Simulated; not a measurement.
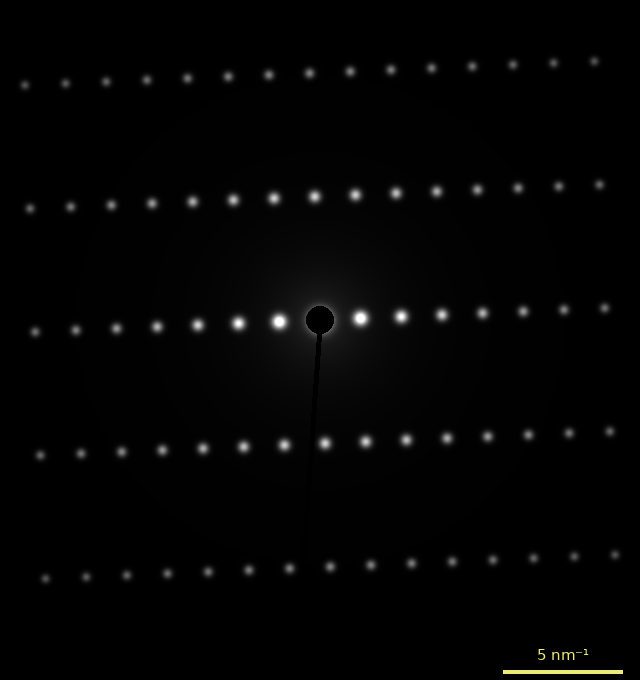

Kinematic zone-axis pattern, calculated for 120 keV electrons with B = 0.3 Å².

Phase: CmC, space group P6_3/mmc (No. 194), a = 3.84 Å, c = 11.65 Å (hexagonal axes). Structure: coordinates from a relaxation at fixed volume with DFT PBEsol, scalar-relativistic, plane waves, PAW; the starting structure was generated, so it need not be a known form of this composition.

```tsv
atom	site	symmetry	x	y	z
Cm	2c	-6m2	0.3333	0.6667	0.2500
C	2d	-6m2	0.3333	0.6667	0.7500
```

Q: Determine the zone axis from the geometry of the pattern.

A: The spots form a rectangular net whose two shortest vectors correspond to d = 5.82 Å and 1.92 Å, 90.0° apart. They index as 0 0 2 and 1 -2 0, so the zone axis is [210] (or an equivalent direction of <210>).

Cost: the PBEsol fixed-volume relaxation behind this (4 atoms in its input) took 15 s of wall time on 4 threads (processor not recorded). The program was a development build.
